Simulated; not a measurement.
# What PtSe2 (model cell, started as fluorite) distorts into

Wanted: the energy along a soft mode of PtSe2 (model cell, started as fluorite) and the structure at the end.

Main program and level: unnamed code; DFT PBEsol, scalar-relativistic, plane waves, PAW.

The structure was built from a prototype and need not be the compound's stable phase.

**1. Set-up**

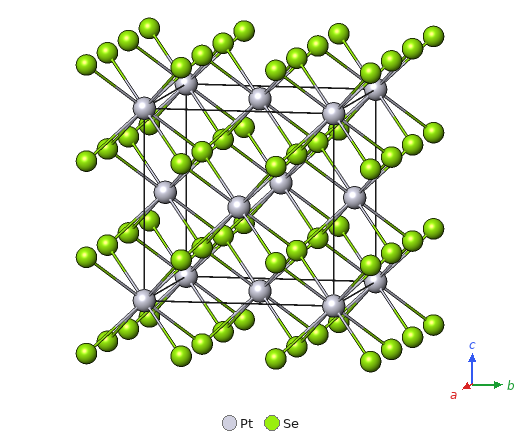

Start, viewed slightly off an axis; platinum light grey, selenium green. This picture shows the conventional cell, with its axes. Some periodic images of atoms are drawn too.

**2. Phonons on a q mesh**

The cell comes from relaxations at this level that are not shown. Stability and thermal properties need the whole zone. Linear response on a 4×4×4 q mesh gives force constants as far as a supercell of that size would.

input.yaml reads:

```yaml
crystal:
  lattice:
    - [0.0, 3.0991644051, 3.0991644051]
    - [3.0991644051, 0.0, 3.0991644051]
    - [3.0991644051, 3.0991644051, 0.0]
  atoms:
    - { symbol: Pt, position: [0.0, 0.0, 0.0] }
    - { symbol: Se, position: [0.25, 0.25, 0.25] }
    - { symbol: Se, position: [0.75, 0.75, 0.75] }
kpoints:
  mp_grid: { grid: [12, 12, 12] }
hamiltonian:
  xc: pbesol
scf:
  occupations: { method: methfessel_paxton, width: 0.2 }
output:
  eigenvalues: true
phonons:
  method: dfpt
  qmesh: [4, 4, 4]
  temperatures: { t_max: 1000, t_step: 50 }
  qpath:
    path:
      - [[0.0, 0.0, 0.0], [0.5, 0.0, 0.5], [0.625, 0.25, 0.625]]
      - [[0.375, 0.375, 0.75], [0.0, 0.0, 0.0], [0.5, 0.5, 0.5], [0.5, 0.25, 0.75], [0.5, 0.0, 0.5]]
    npoints: 10
```

Started as:

```
> dft run input.yaml --threads 4 --pin off --max-ram 7168MiB --backend cpu --events-out ev --progress --plain --runs-dir out
```

Numbers of over 12 decimals in the logs are rounded to 6 here.

The program printed:

```text
Warning: phonons: the dynamical matrix that this run interpolates holds no multipole term above the dipole-dipole one, and a site of this crystal is no centre of inversion, so its interpolated transverse optical and acoustic branches and sound speeds can stay off near Gamma, and the density of states and the thermodynamics with them. What a run solves at a wave vector of phonons.qpoints, Gamma apart, where the deck admits one, is free of this, and under fd what a larger phonons.supercell samples
Engine: dft, aarch64-unknown-linux-gnu
Pseudopotentials: kind: paw
Pseudopotential: Pt, paw, valence charge 18, recommended cutoff 420 eV (normal), Pt.paw
Pseudopotential: Se, paw, valence charge 16, recommended cutoff 420 eV (normal), Se.paw
Functional definition: PBEsol
  exchange = pbesol_x
  correlation = pbesol_c
Crystal: 3 atoms, lattice volume = 59.534 Å³
Basis set: ecut = 420 eV, 1211 PW (Γ), exchange–correlation on 60×60×60 points (8 copies of the dense FFT grid, shifted against one another)
Bands: 30, of which v1, the nominal top of the filled ones, is band 25 counted from 1 (24 counted from 0)
Symmetry: 48 space group operations
k-points: 72 of 1728
Non-local potential: Pt, projectors of the file, l = 0: 3, l = 1: 2, l = 2: 2, l = 3: 1
Non-local potential: Se, projectors of the file, l = 0: 2, l = 1: 2, l = 2: 3, l = 3: 1
PAW form: soft (Blöchl's): semilocal exchange-correlation on the pseudo side does not see the compensation charge
PAW frozen core: Pt, regenerated for the run's functional, and the local potential with it (the file was generated under x = pbe(κ = 0.804, μ = 0.219515), c = pbe(β = 0.066725))
PAW frozen core: Se, regenerated for the run's functional, and the local potential with it (the file was generated under x = pbe(κ = 0.804, μ = 0.219515), c = pbe(β = 0.066725))
PAW one-centre angular grid: Pt, 590 points (default); XC on 64 Gauss nodes
PAW one-centre angular grid: Se, 590 points (default); XC on 64 Gauss nodes
Initial density: superposition of atomic densities (neutral atoms: chi_scale 0, normalization atom), corrected by the library's trained network
Initial wavefunctions: pseudopotential atomic-orbital guess
Functional: x = pbesol(κ = 0.804, μ = 0.123457), c = pbesol(β = 0.046)
SCF iter   1: F=—  HF=-23232.072215 eV  |F-HF|=—  |Δ(HF+E_count)|=         —  Δρ=7.35e-3  dr2=3.04e-2  ethr=1.77e-3  ⟨swp⟩=5.0  Hψ=7949  notcnv=0
preconditioner: auto → LDOS  [metal: Δε(μ)=0.008 eV  Ē_g=9.479 eV  σ=0.200 eV  W_gap=0.03  n_scr=14 (ndim 8)  ℏωp=22.6 eV  f_vac=0.066  D(μ)=4.13/eV (n_scr^D=58)  β→1.0]
SCF iter   2: F=—  HF=-23232.066018 eV  |F-HF|=—  |Δ(HF+E_count)|=   6.20e-3  S|Δr|=    0.00e0  Δρ=2.28e-3  dr2=3.97e-3  ethr=6.09e-5  ⟨swp⟩=2.6  Hψ=4558  notcnv=0  defer=3
SCF iter   3: F=—  HF=-23232.064910 eV  |F-HF|=—  |Δ(HF+E_count)|=   1.11e-3  S|Δr|=    0.00e0  Δρ=1.14e-3  dr2=1.16e-3  ethr=7.93e-6  ⟨swp⟩=2.0  Hψ=3904  notcnv=0  defer=3
SCF iter   4: F=—  HF=-23232.064590 eV  |F-HF|=—  |Δ(HF+E_count)|=   3.20e-4  S|Δr|=    0.00e0  Δρ=8.22e-4  dr2=5.08e-4  ethr=2.32e-6  ⟨swp⟩=2.1  Hψ=3151  notcnv=0  defer=3
SCF iter   5: F=—  HF=-23232.064503 eV  |F-HF|=—  |Δ(HF+E_count)|=   8.68e-5  S|Δr|=    0.00e0  Δρ=2.40e-4  dr2=5.08e-5  ethr=1.02e-6  ⟨swp⟩=2.1  Hψ=2545  notcnv=0  defer=3
SCF iter   6: F=—  HF=-23232.064497 eV  |F-HF|=—  |Δ(HF+E_count)|=   5.79e-6  S|Δr|=    0.00e0  Δρ=7.34e-5  dr2=4.85e-6  ethr=1.02e-7  ⟨swp⟩=1.3  Hψ=2195  notcnv=0  defer=3
SCF iter   7: F=—  HF=-23232.064497 eV  |F-HF|=—  |Δ(HF+E_count)|=   1.71e-7  S|Δr|=    0.00e0  Δρ=9.45e-6  dr2=7.40e-8  ethr=9.70e-9  ⟨swp⟩=2.2  Hψ=2566  notcnv=0  defer=3
SCF iter   8: F=—  HF=-23232.064497 eV  |F-HF|=—  |Δ(HF+E_count)|=   1.40e-8  S|Δr|=    0.00e0  Δρ=6.32e-7  dr2=1.64e-10  ethr=1.48e-10  ⟨swp⟩=2.0  Hψ=2795  notcnv=0  defer=3
SCF iter   9: F=-23232.064497 eV  HF=-23232.064497 eV  |F-HF|=1.46e-11  |Δ(HF+E_count)|=  1.24e-10  S|Δr|=    0.00e0  Δρ=6.45e-8  dr2=1.06e-12  ethr=1.00e-12  ⟨swp⟩=4.1  Hψ=11246  notcnv=0
SCF 1 converged in 9 iterations: F = -23232.064497 eV  dr2 = 1.06e-12
  greatest PAW one-centre occupation: 1.000 electrons in one spin orbital (limit 2), on the Se atom at site 2 (counted from 0), in its partial waves of l = 2
Initial density: read from a saved state, or passed on in memory by an earlier SCF of this step, an earlier step, the calling program or the single point that the run made first
iter 1 solved again at ethr=3.87e-8 eV; its pass at ethr=3.10e-3 eV (dr2=1.93e-5 eV) is discarded
SCF iter   1: F=—  HF=-23232.064498 eV  |F-HF|=—  |Δ(HF+E_count)|=         —  Δρ=3.89e-7  dr2=1.25e-10  ethr=3.87e-8  ⟨swp⟩=3.9  Hψ=13494  notcnv=0
eigensolver tolerance schedule: the retry pair's looser diagonalisation over-reported the residual by 155075.99 of it (diagonalisation noise at an unbounded share of the residual, at the tolerance the schedule requests for it); recorded, not acted on — ethr = c·dr2/N_el stays at c = 1.0e-1
preconditioner: auto → LDOS  [metal: Δε(μ)=0.020 eV  Ē_g=9.494 eV  σ=0.200 eV  W_gap=0.09  n_scr=14 (ndim 8)  ℏωp=22.6 eV  f_vac=0.059  D(μ)=4.17/eV (n_scr^D=58)  β→1.0]
SCF iter   2: F=—  HF=-23232.064497 eV  |F-HF|=—  |Δ(HF+E_count)|=   8.99e-7  S|Δr|=    0.00e0  Δρ=4.04e-7  dr2=1.04e-10  ethr=1.00e-12  ⟨swp⟩=3.7  Hψ=5932  notcnv=0
SCF iter   3: F=—  HF=-23232.064497 eV  |F-HF|=—  |Δ(HF+E_count)|=  1.46e-11  S|Δr|=    0.00e0  Δρ=1.70e-7  dr2=2.31e-11  ethr=1.00e-12  ⟨swp⟩=1.0  Hψ=2160  notcnv=0
SCF iter   4: F=-23232.064497 eV  HF=-23232.064497 eV  |F-HF|=7.28e-12  |Δ(HF+E_count)|=  7.28e-12  S|Δr|=    0.00e0  Δρ=1.08e-7  dr2=9.84e-12  ethr=1.00e-12  ⟨swp⟩=2.7  Hψ=4824  notcnv=0
SCF 2 converged in 4 iterations: F = -23232.064497 eV  dr2 = 9.84e-12
phonons: the bands overlap, so this run is a metal and interpolates without the dipole-dipole term. If the crystal is really an insulator or semiconductor, its LO-TO splitting is missing
NSCF: frozen V_eff on 72 k-points
WARN: eigensolver did not converge (k=29): 1 band(s) unlocked after 20 sweeps at ethr=1.31e-12 eV (storage-precision floor; scheduled 1.00e-12 eV) (lowest unlocked band 29, counted from 0; max residual 2.02e-6 eV among the unlocked bands, 2.02e-6 eV over every band; other slots of this pass that fall short are told together in one closing line; warning suppressed until the next SCF loop or pass starts)
WARN: eigensolver did not converge in 3 slots of this pass, the one above among them; of largest residual over every band (k=36): 1 band(s) unlocked (lowest unlocked band 29, counted from 0; max residual 1.63e-5 eV among the unlocked bands, 1.63e-5 eV over every band); of lowest unlocked band (k=29): band 29
NSCF: frozen V_eff on 163 k-points
DFPT response loops at q = (0, 0, 0) (fractional): preconditioner auto → Kerker (q_TF=auto, 2.650 Å⁻¹) (partly filled bands, converged f_vac=0.059); β = 1.00, the filter's whole step (`scf.mixing.beta` (0.50) is not read by the response loops under this deck's `scf.mixing.preconditioner`; to damp them name `kerker` or `kerker_dos`, under which they read `scf.mixing.beta`, and type it under 1.00, their step now; both keys bind the ground state too); Broyden in place of MSR1
NSCF: frozen V_eff on 1872 k-points
DFPT response loops at q = (0, 0, 0.25) (fractional): mixed as the last ones told, above
NSCF: frozen V_eff on 952 k-points
DFPT response loops at q = (0, 0, -0.5) (fractional): mixed as the last ones told, above
NSCF: frozen V_eff on 1020 k-points
DFPT response loops at q = (0, 0.25, 0.25) (fractional): mixed as the last ones told, above
NSCF: frozen V_eff on 3456 k-points
DFPT response loops at q = (0, 0.25, -0.5) (fractional): mixed as the last ones told, above
phonons.qmesh, q = [0.0000, 0.2500, -0.5000]: its response loops start from zero, take more passes and end by a threshold: the memory limit or budget leaves too little room for the subspace of the ground state's own states beside the solves, or none could be made (phonons.method)
NSCF: frozen V_eff on 1872 k-points
DFPT response loops at q = (0, 0.25, -0.25) (fractional): mixed as the last ones told, above
NSCF: frozen V_eff on 560 k-points
DFPT response loops at q = (0, -0.5, -0.5) (fractional): mixed as the last ones told, above
NSCF: frozen V_eff on 1020 k-points
DFPT response loops at q = (0.25, -0.5, -0.25) (fractional): mixed as the last ones told, above
SCF converged after 9 iterations
Stability not checked: this state was not tested for a lower state beside it, because cold or Methfessel-Paxton smearing, or corrected tetrahedra, fill the levels in a way that the test cannot read (fill_not_monotonic; see scf.lower_state_search)
Free energy (F): -23232.064497 eV
Harris-Foulkes:  -23232.064497 eV  (|F-HF|=1.46e-11)
Internal energy: -23232.063633 eV  (E = F + TS)
E sigma→0 (E₀):  -23232.064281 eV
Entropy (-TS):   -0.000864 eV (-0.288 meV/atom)
Fermi energy:    14.190499 eV
--- Per-component energies (eV) ---
  E_band       = -938.015482
  E_kinetic    = 872.401798
  E_local      = -6394.565796  (includes V_loc(G=0)·N_el)
  E_nonlocal   = -978.062024
  E_hartree    = 2959.503882
  E_xc         = -466.262175
  E_vxc        = -497.560766  (∫ρ·V_xc dr)
  E_paw        = -13053.939391  (= ΣΔE_a)
  E_vpaw       = 140.764482  (= ΣTr[D̂ρ^β])
  E_aug_tail   = -0.000952  (compensation charges beyond the density's cutoff)
  E_ewald      = -6173.442858
  E_core_change = 2.303882  (= ΣΔE_core)
  E_smearing   = -0.000864  (= −TS)
  E_closure    = 0.000000  (closes the sum)
  Σ components = -23232.064497   (vs F -23232.064497, Δ=0.00e0)
--- Band table (eV; the first three rows and the last of 72) ---
  k-point 0: bands = [... 21 lower, 12.7761, 12.7761, 12.7761, 14.2499, 14.2499, 14.2499, 15.8637, 17.1904, ... 1 higher]
  k-point 1: bands = [... 21 lower, 12.1689, 12.6738, 12.6738, 14.0485, 14.2093, 14.2093, 16.2172, 17.4229, ... 1 higher]
  k-point 2: bands = [... 21 lower, 11.0403, 12.3445, 12.3445, 13.5245, 14.1812, 14.1812, 16.7210, 18.0306, ... 1 higher]
  k-point 71: bands = [... 21 lower, 10.3243, 11.0172, 12.5744, 12.5744, 14.2687, 16.0032, 16.9062, 18.9598, ... 1 higher]
--- Phonons (Γ-DFPT): 2 representative perturbations + reference (Σ response iterations 6) ---
  ASR residual: 1.391e-4 → 0.000e0 eV/Å²; symmetrization residual: 8.607e-6 eV/Å²
  ASR residual per site (eV/Å²): 1.39e-4 1.31e-5 1.31e-5
  Γ frequencies (cm⁻¹): -80.14 -80.14 -80.14 0.00 0.00 0.00 28.47 28.47 28.47
--- Phonons (arbitrary-q DFPT): 8 irreducible q on the 4×4×4 mesh ---
  q = [0.0000, 0.0000, 0.0000] (star 1, of the zone-centre solve; hermiticity 8.35e-6, symmetrization 9.08e-12): -80.14 -80.14 -80.14 -0.00 -0.00 -0.00 28.47 28.47 28.47
  q = [0.0000, 0.0000, 0.2500] (star 8, 2 solved perturbations on 936 of 1728 k-point pairs; hermiticity 4.68e-6, symmetrization 7.15e-12): -82.52 -82.52 -39.74 -36.58 -36.58 56.03 56.03 86.48 122.00
  q = [0.0000, 0.0000, -0.5000] (star 4, 2 solved perturbations on 476 of 1728 k-point pairs; hermiticity 8.38e-6, symmetrization 1.75e-11): -82.63 -82.63 -3.04 -3.04 44.93 61.97 61.97 133.34 144.01
  q = [0.0000, 0.2500, 0.2500] (star 6, 4 solved perturbations in 1608 linear systems a pass and spin channel, the states on 510 of 1728 k-point pairs; hermiticity 3.96e-6, symmetrization 4.22e-12): -85.58 -85.58 -36.34 -36.34 -24.17 81.66 102.97 102.97 113.05
  q = [0.0000, 0.2500, -0.5000] (star 24, 4 solved perturbations in 5328 linear systems a pass and spin channel, the states on 1728 of 1728 k-point pairs; hermiticity 1.04e-5, symmetrization 2.06e-12): -79.55 -79.01 -33.16 18.44 52.36 72.01 102.12 108.80 160.76
  q = [0.0000, 0.2500, -0.2500] (star 12, 4 solved perturbations in 2892 linear systems a pass and spin channel, the states on 936 of 1728 k-point pairs; hermiticity 5.56e-6, symmetrization 4.32e-12): -90.04 -66.89 -43.87 26.37 42.18 64.82 83.08 107.97 153.56
  q = [0.0000, -0.5000, -0.5000] (star 3, 4 solved perturbations in 886 linear systems a pass and spin channel, the states on 280 of 1728 k-point pairs; hermiticity 5.67e-6, symmetrization 1.78e-12): -81.44 -81.44 17.43 17.43 23.79 84.46 121.63 121.63 171.43
  q = [0.2500, -0.5000, -0.2500] (star 6, 4 solved perturbations in 1544 linear systems a pass and spin channel, the states on 510 of 1728 k-point pairs; hermiticity 6.53e-6, symmetrization 9.53e-12): -86.16 -1.84 -1.84 1.17 59.40 59.88 59.88 114.22 169.71
  sum rule: each row above includes the acoustic sum rule's correction from the zone centre's row sums; it moved no ω² by more than (0.44 cm⁻¹)²
  mesh force constants: q→R imaginary residual 1.69e-17; ASR residual 1.391e-4 → 0.000e0 eV/Å²; symmetrization residual 1.554e-15 eV/Å²
  interpolated dispersion: 62 rows × 9 modes
  density of states and harmonic sums: on the 20×20×20 q-mesh, interpolated from the force constants of a 4×4×4 supercell (no non-analytic term)
  largest difference from the sums on the solved wave vectors: F 5.41e-3 eV, S 1.24e-5 and C_V 4.24e-6 eV/K
  zero-point energy: 0.028493 eV/cell   skipped modes (ω ≤ 0): 910, of them read as no rigid motion or as one in doubt: 907 (3.462e0 modes/cell left out, lowest -90.92 cm⁻¹)   left out of the sums: 3.85e-1 of the cell's modes: C_V's classical limit lies that fraction below 3 k_B per atom; for a crystal, a wire or a layer, F and S can be off by more, and a phonons.interpolated_qmesh denser along its periods is the remedy for the sampling
```

It took 26 min on 4 threads of Arm Neoverse V1, shared host; peak memory 5 GiB.

This step gave:

| Property | Result |
| --- | --- |
| volume per atom | 19.84 Å³ |
| gap on the k-mesh | 0 eV |
| sum-rule residual before enforcement | 1.39e-4 eV/Å² |
| lowest frequency on the path | -90.82 cm⁻¹ |
| point group | m-3m |
| highest frequency on the path or at a solved wavevector | 171.4 cm⁻¹ |
| highest optical mode at the zone centre (no LO-TO term) | 28.47 cm⁻¹ |
| lowest optical zone-centre mode | -80.14 cm⁻¹ |
| lowest mode on the q mesh (acoustic modes at Γ apart) | -90.04 cm⁻¹ |

Frequencies (cm⁻¹) solved at each irreducible wavevector; negative means imaginary. Frequencies by wavevector, by row:

```tsv
q in reciprocal lattice units	star	mode 1	mode 2	mode 3	mode 4	mode 5	mode 6	mode 7	mode 8	mode 9
0 0 0	1	-80.1	-80.1	-80.1	0	0	0	28.5	28.5	28.5
0 0 0.25	8	-82.5	-82.5	-39.7	-36.6	-36.6	56	56	86.5	122
0 0 -0.5	4	-82.6	-82.6	-3	-3	44.9	62	62	133.3	144
0 0.25 0.25	6	-85.6	-85.6	-36.3	-36.3	-24.2	81.7	103	103	113
0 0.25 -0.5	24	-79.5	-79	-33.2	18.4	52.4	72	102.1	108.8	160.8
0 0.25 -0.25	12	-90	-66.9	-43.9	26.4	42.2	64.8	83.1	108	153.6
0 -0.5 -0.5	3	-81.4	-81.4	17.4	17.4	23.8	84.5	121.6	121.6	171.4
0.25 -0.5 -0.25	6	-86.2	-1.8	-1.8	1.2	59.4	59.9	59.9	114.2	169.7
```

Interpolated from a 4×4×4 q mesh. The phonon branches at the labelled points (cm⁻¹):

```tsv
point	branch 1	branch 2	branch 3	branch 4	branch 5	branch 6	branch 7	branch 8	branch 9
Γ	-80	-80	-80	0	0	0	28	28	28
X	-81	-81	17	17	24	84	122	122	171
U	-82	-82	-25	34	65	70	101	109	168
jump to K	-82	-82	-25	34	65	70	101	109	168
Γ	-80	-80	-80	0	0	0	28	28	28
L	-83	-83	-3	-3	45	62	62	133	144
W	-86	-2	-2	1	59	60	60	114	170
X	-81	-81	17	17	24	84	122	122	171
```

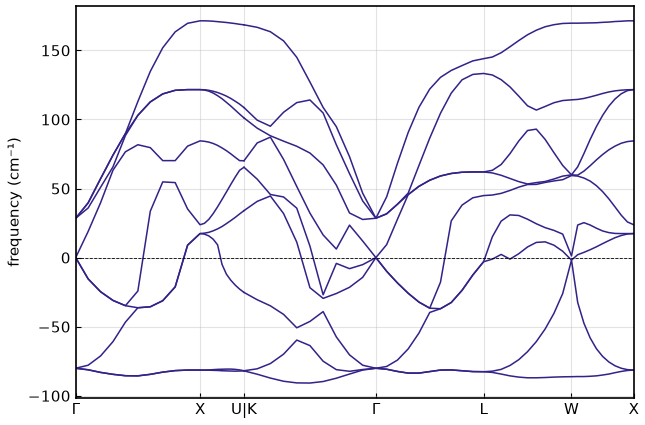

Phonon branches along the path.

Symmetry leaves 8 wavevectors to solve. The lowest mode among them, the acoustic zeros apart, lies at q = (0, 0.25, -0.25) and is imaginary, 90.0i cm⁻¹, so the energy falls along it.

**3. The mode frozen in, largest atomic shift 0 Å**

The mode followed lies at q = (0.25, -0.5, -0.25) with frequency 86.2i cm⁻¹, one of the unstable modes though not the softest. At small amplitude the distorted cell has space group no. 142 by a symmetry search on the positions. The undistorted cell that holds it gives the zero of energy on the same k mesh.

System of this step: PtSe2 (model cell, started as fluorite). The structure is cubic, space group Fm-3m (No. 225). Conventional cell: a = 6.198 Å, b = 6.198 Å, c = 6.198 Å, α = 90.00°, β = 90.00°, γ = 90.00°. Pt has 8 Se at 2.68 Å nearest. Nearest to Se lie 4 Pt at 2.68 Å. Farther neighbours and most contacts between anions are not listed.

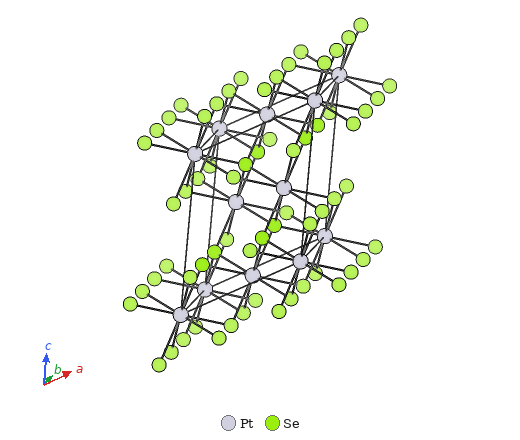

The cell of this step (platinum light grey, selenium green). Some periodic images of atoms are drawn too.

input.yaml reads:

```yaml
crystal:
  lattice:
    - [0.0, 0.0, -6.1983288103]
    - [6.1983288103, 0.0, 0.0]
    - [3.0991644051, -6.1983288103, -3.0991644051]
  atoms:
    - { symbol: Pt, position: [0.75, 0.25, 0.5] }
    - { symbol: Pt, position: [0.25, 0.75, 0.5] }
    - { symbol: Pt, position: [0.5, 0.5, 0.0] }
    - { symbol: Pt, position: [0.0, 0.0, 0.0] }
    - { symbol: Se, position: [0.625, 0.625, 0.25] }
    - { symbol: Se, position: [0.125, 0.125, 0.25] }
    - { symbol: Se, position: [0.375, 0.875, 0.75] }
    - { symbol: Se, position: [0.875, 0.375, 0.75] }
    - { symbol: Se, position: [0.375, 0.375, 0.75] }
    - { symbol: Se, position: [0.875, 0.875, 0.75] }
    - { symbol: Se, position: [0.125, 0.625, 0.25] }
    - { symbol: Se, position: [0.625, 0.125, 0.25] }
kpoints:
  mp_grid: { grid: [6, 6, 6] }
hamiltonian:
  xc: pbesol
scf:
  occupations: { method: methfessel_paxton, width: 0.2 }
output:
  forces: true
  stress: true
  eigenvalues: true
```

The program printed:

```text
[...]
Crystal: 12 atoms, lattice volume = 238.135 Å³
Basis set: ecut = 420 eV, 4725 PW (Γ), exchange–correlation on 90×90×108 points (8 copies of the dense FFT grid, shifted against one another)
Bands: 120, of which v1, the nominal top of the filled ones, is band 100 counted from 1 (99 counted from 0)
Symmetry: 64 space group operations
[...]
k-points: 30 of 216
[...]
k-point 0: bands = [... 96 lower, 12.7751, 12.7751, 14.2546, 14.2549, 14.2549, 14.2671, 14.2671, 14.6634, ... 16 higher]
  k-point 1: bands = [... 96 lower, 13.6645, 13.6645, 14.1399, 14.1399, 14.2682, 14.3448, 14.3448, 14.5997, ... 16 higher]
  k-point 2: bands = [... 96 lower, 14.2089, 14.2089, 14.3090, 14.4797, 14.5351, 14.5351, 14.8844, 14.8844, ... 16 higher]
  k-point 29: bands = [... 96 lower, 11.9510, 11.9510, 12.4958, 12.4958, 14.3436, 14.3436, 14.3673, 14.3673, ... 16 higher]
[key lines of the parts left out:]
SCF converged after 8 iterations
Free energy (F): -92928.256738 eV
Fermi energy:    14.201362 eV
P = ⅓ Tr σ = 0.0063 GPa (0.063 kbar)
```

Wall time 13 s (4 threads); peak memory 1.3 GiB; 49 s of CPU time.

This step gave:

```yaml
pressure: 0.006283 GPa
energy_from_the_undistorted_cell: 0 meV/atom
```

The run ends at a pressure of 0.01 GPa.

(Continued in part 2 of 2.)

[Logs are printed without paths, hosts, clocks, repeated set-up lines and the standing remarks that a program may print on its own settings, such as how far it seeks lower states.]

[Hosts, paths, dates, database ids (printed as entryN), source tags and the programs' standing remarks are cut or masked in the printed files.]
